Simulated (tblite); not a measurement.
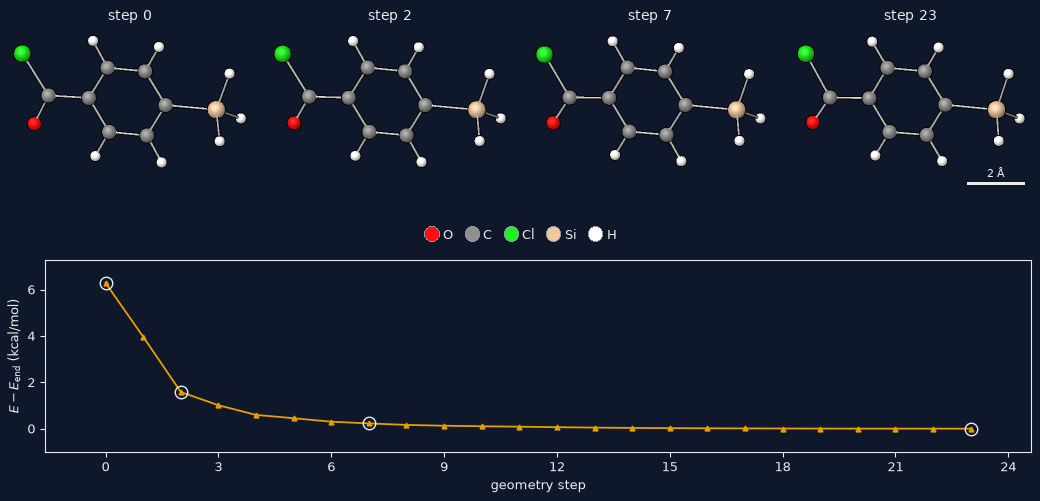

Frames of a relaxation of C$_{7}$H$_{7}$ClOSi, marked on the history of the run. The picture is a ball-and-stick view, seen at a tilt.

All numbers below come from GFN2-xTB geometry optimisation, gas phase (tblite 0.8.0). 

Describe the path.

Answer. The energy falls by 6.28 kcal/mol in 23 geometry steps. The largest move after the best rigid fit is that of the Cl atom, 0.13 Å. Largest moves by element: Cl 0.13 Å, C 0.09 Å, O 0.07 Å, H 0.05 Å, Si 0.01 Å. Among the contacts that change: C–O 1.243 → 1.190 Å, C–C 1.496 → 1.461 Å, C–Cl 1.753 → 1.778 Å, C–C 1.404 → 1.378 Å. Bond angles that change, for instance: O–C–C 117.9° → 127.2°, Cl–C–C 120.3° → 114.4°, O–C–Cl 121.8° → 118.4°. The run took 0.21 s on 1 thread of Arm Neoverse V2, with other jobs on the host. From step 0 to 2: a C atom moves most (0.05 Å), energy −4.70 kcal/mol. From step 2 to 7: the Cl atom moves most (0.07 Å), energy −1.35 kcal/mol. From step 7 to 23: the Cl atom moves most (0.06 Å), energy −0.23 kcal/mol.

| step | E − E(0), kcal/mol |
| --- | --- |
| 0 | 0.00 |
| 1 | -2.32 |
| 2 | -4.70 |
| 3 | -5.27 |
| 4 | -5.69 |
| 5 | -5.83 |
| 6 | -5.98 |
| 7 | -6.05 |
| 8 | -6.12 |
| 9 | -6.15 |
| 10 | -6.17 |
| 11 | -6.19 |
| 12 | -6.21 |
| 13 | -6.23 |
| 14 | -6.25 |
| 15 | -6.26 |
| 16 | -6.26 |
| 17 | -6.27 |
| 18 | -6.27 |
| 19 | -6.27 |
| 20 | -6.28 |
| 21 | -6.28 |
| 22 | -6.28 |
| 23 | -6.28 |
